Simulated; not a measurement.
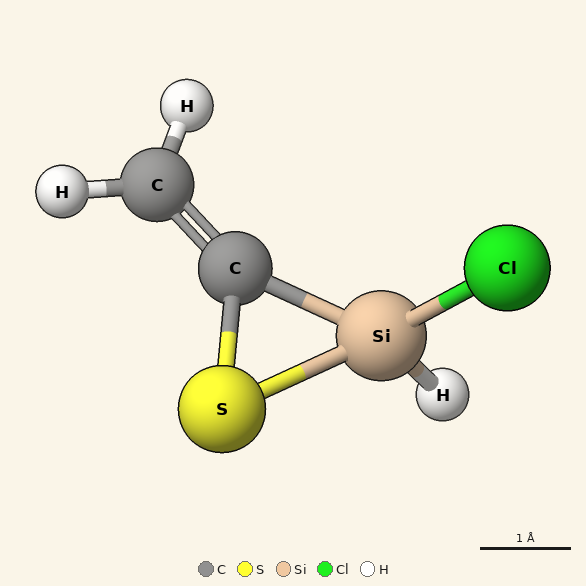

The structure as it stands in the input.

Input file:

```yaml
crystal:
  periodic: [false, false, false]
  atoms:
    - {symbol: C, position_ang: [1.092327, 0.985985, 0.751075]}
    - {symbol: C, position_ang: [0.396897, 0.009641, 0.193848]}
    - {symbol: S, position_ang: [0.812624, -1.675899, -0.306352]}
    - {symbol: Si, position_ang: [-1.054324, -0.754953, -0.537338]}
    - {symbol: Cl, position_ang: [-1.709475, -0.211426, -2.383215]}
    - {symbol: H, position_ang: [0.618410, 1.939355, 0.955347]}
    - {symbol: H, position_ang: [2.138448, 0.876611, 1.016783]}
    - {symbol: H, position_ang: [-2.202807, -1.226316, 0.254051]}
basis:
  gaussian: {orbitals: "6-31G*"}
hamiltonian: {xc: {name: revPBE}, dispersion: d4}
md: {timestep: 0.5 fs, n_steps: 20, ensemble: nve, temperature: 500, initial_velocities: maxwell_boltzmann, seed: 453}
```

Command:

```sh
dft run in.yaml --threads 2 --pin off --events-out ev --progress --plain --max-ram 4352MiB
```

Result (its end):

```
mean field -33350.78139971 eV, -1225.6186104679 hartree, gradient 2.4e-5 eV, S^2 0.000000; 1 other end points of the search recorded, 0 dependent functions left out
the calculation of the forces begins
reference -33350.78144060 eV, -1225.6186119704 hartree; 31, 31 occupied and 62, 62 virtual orbitals, 1097 factors
md step    20: t =    10.00 fs  T =   182.7 K  F+E_penalty+E_count = -33351.47375564 eV  E_kin = 0.141695 eV  conserved = -33351.33206019 eV  (32 SCF iters, 3 dispersion substeps)
Total energy: -33351.47379653 eV, -1225.6440555815 hartree
Atom 0 at     1.140193     1.017788     0.728858 Å, force    -1.828528    -0.271743     0.284546 eV/Å
Atom 1 at     0.413591    -0.019573     0.251760 Å, force     0.110517     0.782935    -0.336007 eV/Å
Atom 2 at     0.789026    -1.663527    -0.324904 Å, force     1.169739    -1.387269     0.076721 eV/Å
Atom 3 at    -1.065556    -0.750142    -0.551174 Å, force     0.410644     0.243440     0.983767 eV/Å
Atom 4 at    -1.698334    -0.223341    -2.370950 Å, force    -0.493551     0.414924    -1.256304 eV/Å
Atom 5 at     0.525611     1.918416     0.849063 Å, force     0.405544     0.256233     0.203399 eV/Å
Atom 6 at     2.061085     0.924858     1.282363 Å, force     0.750890     0.006007    -0.212557 eV/Å
Atom 7 at    -2.130260    -1.392989     0.213651 Å, force    -0.525255    -0.044528     0.256435 eV/Å
Dipole moment:    -0.191946     0.105266     0.178977 e Å
```

Self-consistency was reached.

Cost: the calculation behind this (8 atoms in its input) needed 42 s (wall time) on 2 threads of Arm Neoverse V1. The host was shared, so the time is rough. The program was a development build.
